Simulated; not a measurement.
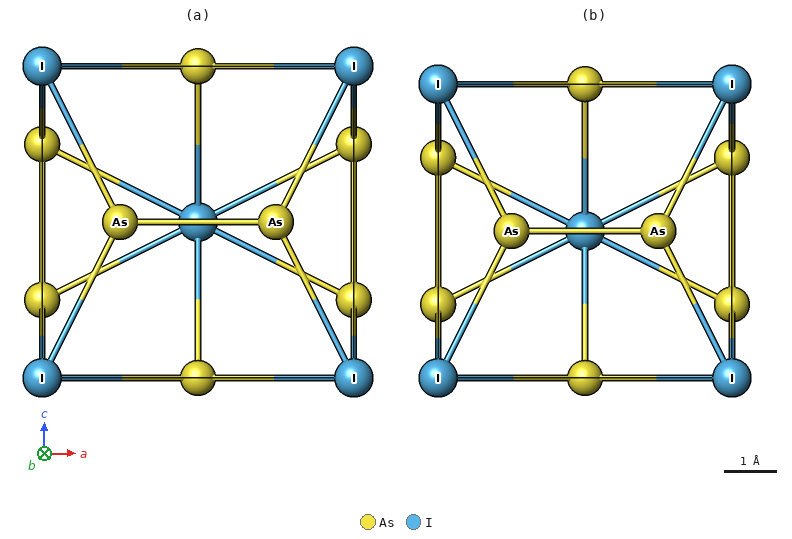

The structure of solid As₃I (built on the A15_223 type) (coarse preliminary run) before (left) and after (right) a relaxation, at one scale.

Style: ball-and-stick. Shown: the cell of the calculation, along the b axis.

Case: A15 type (Pm-3n, No. 223).

The calculation used an electronic-structure code, DFT PBE, scalar-relativistic, plane waves, PAW. Set-up: plane-wave cutoff 420 eV; k-point mesh 4 × 4 × 4; occupations gaussian; smearing width 0.1 eV; no spin polarisation; cell and atoms relaxed; force threshold 0.04 eV/Å; at most 70 steps.

**What changed between the two?**

The atoms keep their places relative to the cell (all moves are under 0.005 Å). Cell: a = b = c 6.013 → 5.667 Å (−5.8 %). Volume −16.3 %. Among the contacts that change: As–I 3.361 → 3.168 Å, As–As 3.007 → 2.834 Å. The space group stays Pm-3n (No. 223). After 3 accepted moves (4 points after the start) the energy has fallen by 102 meV per atom. All forces vanish by symmetry, so only the cell relaxes. Pressure: −6.29 GPa at the start and −0.05 GPa at the end. The SCF was repeated once at an unchanged geometry on a basis and grid sized afresh for the cell, which shifted the energy by 0.5 meV per atom at most. Cost: 63 s on 1 thread of Arm Neoverse V1, with other jobs on the host, peak memory 0.52 GiB.
